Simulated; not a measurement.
# A hypothetical structure for CdInH, part 2 of 2

Starting from a made-up structure for CdInH, the aim is the relaxed cell, its shortest contacts and, where a second run follows, its electronic structure.

DFT, r2SCAN, plane-wave PAW, files of the set soft_1, scalar-relativistic, no spin, cell and ions relaxed at zero pressure; PAW set soft_1 (the session's first sound run).

So far: Set-up; Relaxation of the guess. The relaxed cell has a, b, c = 5.201, 3.126, 6.952 Å (conventional setting).

### 3. Electronic structure of the relaxed cell

With the geometry fixed, one more self-consistent run, with a narrower smearing and the mesh shown in its input, gives the bands, and its pressure, and its forces where symmetry allows any, show how far the geometry depends on these settings.

This step: DFT, r2SCAN, plane-wave PAW, files of the set soft_1, scalar-relativistic, no spin, bands and density of states at the relaxed cell; PAW set soft_1.

Input file input.yaml:

```yaml
crystal:
  lattice:
    - [5.2008198217, 0.0, 0.0]
    - [0.0, 3.1264650335, 0.0]
    - [0.0, 0.0, 6.9516578955]
  atoms:
    - { symbol: In, position: [0.25, 0.5, 0.622417565] }
    - { symbol: In, position: [0.75, 0.5, 0.377582435] }
    - { symbol: Cd, position: [0.25, 0.0, 0.2008077032] }
    - { symbol: Cd, position: [0.75, 0.0, 0.7991922968] }
    - { symbol: H, position: [0.0, 0.0, 0.0] }
    - { symbol: H, position: [0.5, 0.0, 0.0] }
kpoints:
  mp_grid: { grid: [6, 10, 6] }
  band_path:
    path:
      - [[0.0, 0.0, 0.0], [0.0, -0.5, 0.0], [-0.5, -0.5, 0.0], [-0.5, 0.0, 0.0], [0.0, 0.0, 0.0], [0.0, 0.0, -0.5], [0.0, -0.5, -0.5], [-0.5, -0.5, -0.5], [-0.5, 0.0, -0.5], [0.0, 0.0, -0.5]]
      - [[-0.5, 0.0, 0.0], [-0.5, 0.0, -0.5]]
      - [[0.0, -0.5, -0.5], [0.0, -0.5, 0.0]]
      - [[-0.5, -0.5, 0.0], [-0.5, -0.5, -0.5]]
    npoints: 6
scf:
  occupations: { method: fermi_dirac, width: 0.03 }
  n_extra_bands: 10
hamiltonian:
  xc: r2scan
  pseudopotentials: { kind: paw, paw: { folder: soft_1 } }
output:
  forces: true
  stress: true
  write_bands: true
  dos: { projected: true }
  write_density: true
  write_potential: true
  elf: true
  volumetric_format: npy
```

Run with:

```
> dft run input.yaml --threads 4 --pin off --max-ram 10240MiB --backend cpu --events-out ev --progress --plain --runs-dir out
```

Numbers of over 12 decimals in the logs are rounded to 6 here.

Log:

```text
[...]
Crystal: 6 atoms, lattice volume = 113.035 Å³
Basis set: ecut = 500 eV, 2885 PW (Γ), exchange–correlation on 160×96×216 points (64 copies of the dense FFT grid, shifted against one another)
Bands: 44, of which v1, the nominal top of the filled ones, is band 34 counted from 1 (33 counted from 0)
Symmetry: 8 space group operations
[...]
k-points: 96 of 360
[...]
SCF iter  10: F=-27790.683608 eV  HF=-27790.683608 eV  |F-HF|=5.64e-9  |Δ(HF+E_count)|=   1.32e-7  Δρ=3.06e-6  dr2=1.98e-8  dr2_τ=1.99e-10  ethr=1.47e-10  ⟨swp⟩=14.0  Hψ=28948  notcnv=0
SCF 1 converged in 10 iterations: F = -27790.683608 eV  dr2 = 1.98e-8
[...]
NSCF: frozen V_eff on 76 k-points
SCF converged after 10 iterations
Free energy (F): -27790.683608 eV
[...]
Internal energy: -27790.677354 eV  (E = F + TS)
E sigma→0 (E₀):  -27790.680481 eV
Entropy (-TS):   -0.006254 eV (-1.042 meV/atom)
Fermi energy:    9.989054 eV
[...]
--- Forces (eV/Å), atoms counted from 1 ---
  atom   1  In     0.00000000     0.00000000     0.03429692
  atom   2  In     0.00000000     0.00000000    -0.03429692
  atom   3  Cd     0.00000000     0.00000000    -0.07498161
  atom   4  Cd     0.00000000     0.00000000     0.07498161
  atom   5  H      0.00000000     0.00000000     0.00000000
  atom   6  H      0.00000000     0.00000000     0.00000000
  max |Σ_I F_I| component: 1.39e-17 eV/Å
--- Stress (GPa, compression-positive) ---
        0.921661       0.000000       0.000000
        0.000000      -0.613952       0.000000
        0.000000       0.000000       0.164452
  P = ⅓ Tr σ = 0.1574 GPa (1.574 kbar)
--- Band table (eV; the first three rows and the last of 96) ---
  k-point 0: bands = [... 30 lower, 4.4798, 6.1886, 7.3084, 9.9239, 10.9115, 11.1121, 11.8025, 13.4272, ... 6 higher]
  k-point 1: bands = [... 30 lower, 5.2593, 6.3173, 7.3754, 9.2037, 10.6048, 11.7370, 11.8413, 13.3538, ... 6 higher]
  k-point 2: bands = [... 30 lower, 6.2133, 6.6742, 7.7136, 8.3011, 9.8446, 10.9248, 12.9089, 14.3623, ... 6 higher]
  k-point 95: bands = [... 30 lower, 6.5689, 6.5689, 7.8267, 7.8267, 9.3491, 9.3491, 12.9774, 12.9774, ... 6 higher]
```

Wall time 17 s (4 threads of AMD EPYC 7B13 (Zen 3), shared host); peak memory 0.96 GiB.

In the SCF lines HF is the Harris–Foulkes energy and dr2 the Hartree energy of the density residual, in eV; the loop may stop once dr2 is under the threshold and the program's other checks hold. Hψ counts applications of the Hamiltonian.

This step gave:

* free energy: -27790.6836 eV
* energy at zero smearing: -27790.6805 eV
* smearing term TS: 0.006254 eV
* Fermi energy: 9.989 eV
* pressure: 0.1574 GPa

bands.tsv at the labelled points (eV, zero at the Fermi level; the bands that come nearest the Fermi level along the path):

| point | band 31 | band 32 | band 33 | band 34 | band 35 | band 36 | band 37 | band 38 |
| --- | --- | --- | --- | --- | --- | --- | --- | --- |
| Γ | -5.51 | -3.80 | -2.68 | -0.07 | 0.92 | 1.12 | 1.81 | 3.44 |
| X | -2.93 | -1.61 | -1.54 | -0.78 | 0.81 | 1.16 | 1.34 | 1.45 |
| S | -3.57 | -3.57 | -1.27 | -1.27 | 0.20 | 0.20 | 1.21 | 1.21 |
| Y | -4.61 | -4.61 | -3.65 | -3.65 | 4.17 | 4.17 | 5.08 | 5.08 |
| Γ | -5.51 | -3.80 | -2.68 | -0.07 | 0.92 | 1.12 | 1.81 | 3.44 |
| Z | -3.43 | -2.97 | -2.22 | -1.50 | -1.09 | 0.53 | 3.61 | 5.77 |
| U | -3.82 | -2.48 | -1.48 | 0.45 | 1.19 | 1.28 | 2.39 | 2.84 |
| R | -3.42 | -3.42 | -2.16 | -2.16 | -0.64 | -0.64 | 2.99 | 2.99 |
| T | -6.43 | -6.43 | -0.93 | -0.93 | 1.40 | 1.40 | 5.64 | 5.64 |
| Z | -3.43 | -2.97 | -2.22 | -1.50 | -1.09 | 0.53 | 3.61 | 5.77 |
| Y | -4.61 | -4.61 | -3.65 | -3.65 | 4.17 | 4.17 | 5.08 | 5.08 |
| T | -6.43 | -6.43 | -0.93 | -0.93 | 1.40 | 1.40 | 5.64 | 5.64 |
| U | -3.82 | -2.48 | -1.48 | 0.45 | 1.19 | 1.28 | 2.39 | 2.84 |
| X | -2.93 | -1.61 | -1.54 | -0.78 | 0.81 | 1.16 | 1.34 | 1.45 |
| S | -3.57 | -3.57 | -1.27 | -1.27 | 0.20 | 0.20 | 1.21 | 1.21 |
| R | -3.42 | -3.42 | -2.16 | -2.16 | -0.64 | -0.64 | 2.99 | 2.99 |

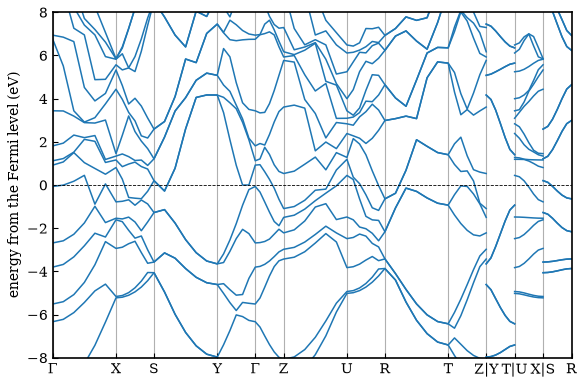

Bands along the path. 28 bands lie wholly below the window drawn.

Counts of states for the cell as run, both spins, by energy window (eV from the Fermi level):

| from | to | total |
| --- | --- | --- |
| -8 | -7 | 0.88 |
| -7 | -6 | 1.08 |
| -6 | -5 | 1.44 |
| -5 | -4 | 1.69 |
| -4 | -3 | 1.43 |
| -3 | -2 | 1.66 |
| -2 | -1 | 1.65 |
| -1 | 0 | 1.52 |
| 0 | 1 | 1.58 |
| 1 | 2 | 1.83 |
| 2 | 3 | 2.21 |
| 3 | 4 | 2.33 |
| 4 | 5 | 1.95 |

Below -8 eV lie 56.7 more states.

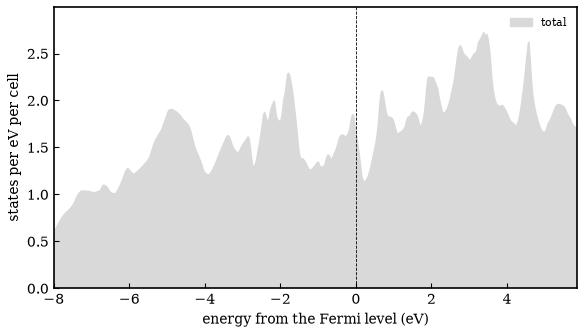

Total density of states, smoothed over about 0.04 eV.

Force by atom:

```csv
atom,x (eV/Å),y (eV/Å),z (eV/Å),size
In1,0.0000,0.0000,0.0343,0.0343
In2,0.0000,0.0000,-0.0343,0.0343
Cd3,0.0000,0.0000,-0.0750,0.0750
Cd4,0.0000,0.0000,0.0750,0.0750
H5,0.0000,0.0000,0.0000,0.0000
H6,0.0000,0.0000,0.0000,0.0000
```

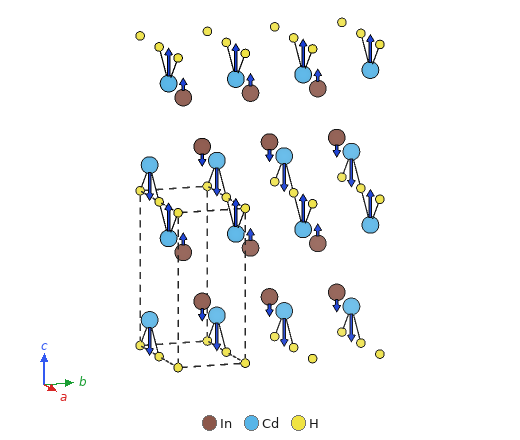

Force as arrows, the longest 0.0750 eV/Å. Bonds to atoms that aren't drawn are left out. 1×3×2 cells are drawn. Some periodic images of atoms are drawn too.

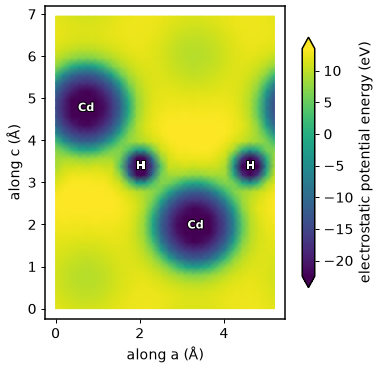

Electrostatic potential energy in the ac plane at fractional y = 0.000, with atoms of Cd and H within 0.2 Å of it. With pseudopotentials it is smooth inside the atoms' cores, unlike the true potential. The map starts off the cell's origin, so that atoms lie inside it.

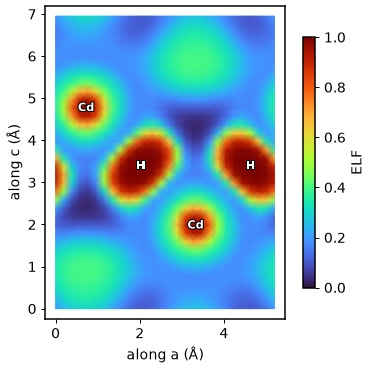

ELF in the ac plane at fractional y = 0.000, with atoms of Cd and H within 0.2 Å of it. It is the smooth field of the valence electrons, not physical close to the nuclei. The map starts off the cell's origin, so that atoms lie inside it.

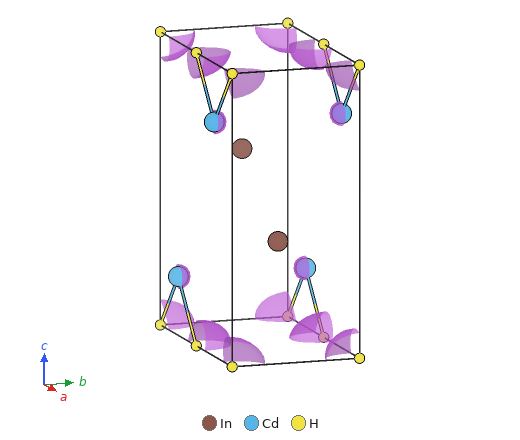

Surface of ELF = 0.85. Bonds to atoms that aren't drawn are left out.

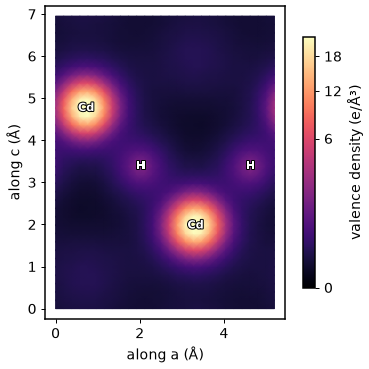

Valence density in the ac plane at fractional y = 0.000, with atoms of Cd and H within 0.2 Å of it. It is the smooth field of the valence electrons, not physical close to the nuclei. The map starts off the cell's origin, so that atoms lie inside it. The colour scale is stretched toward low values.

### 4. Summary of results

| Property | Result |
| --- | --- |
| space group, relaxed | Pmma |
| conventional cell | a = 5.201, b = 3.126, c = 6.952 Å; α = 90.0°, β = 90.0°, γ = 90.0° |
| volume per atom | 18.84 Å³ (guess 15.44) |

**Reading.** CdInH relaxes to Pmma with a = 5.201, b = 3.126 and c = 6.952 Å. The guessed volume was 18 % too small. The space group Pmma was held in the relaxation, so the end point is a stationary structure within it and may be a saddle against distortions or other arrangements. Bands cross the Fermi level, so it is a metal or semimetal at this level. On the 6×10×6 mesh with the narrower smearing (relaxed on 5×8×5) the largest force component is 0.075 eV/Å and the largest stress component is 0.922 GPa, against the relaxation's thresholds of 0.015 eV/Å and 0.05 GPa. The cutoff wasn't tested. A vector of the cell changed its length by 30 %, so the starting arrangement is largely lost and the mesh was laid for another shape. No dispersion term is used, so weakly bound directions may come out too long. Nothing here tests whether the compound is stable against decomposition.

[Logs are printed without paths, hosts, clocks, repeated set-up lines and the standing remarks that a program may print on its own settings, such as how far it seeks lower states.]

[Hosts, paths, dates, database ids (printed as entryN), source tags and the programs' standing remarks are cut or masked in the printed files.]
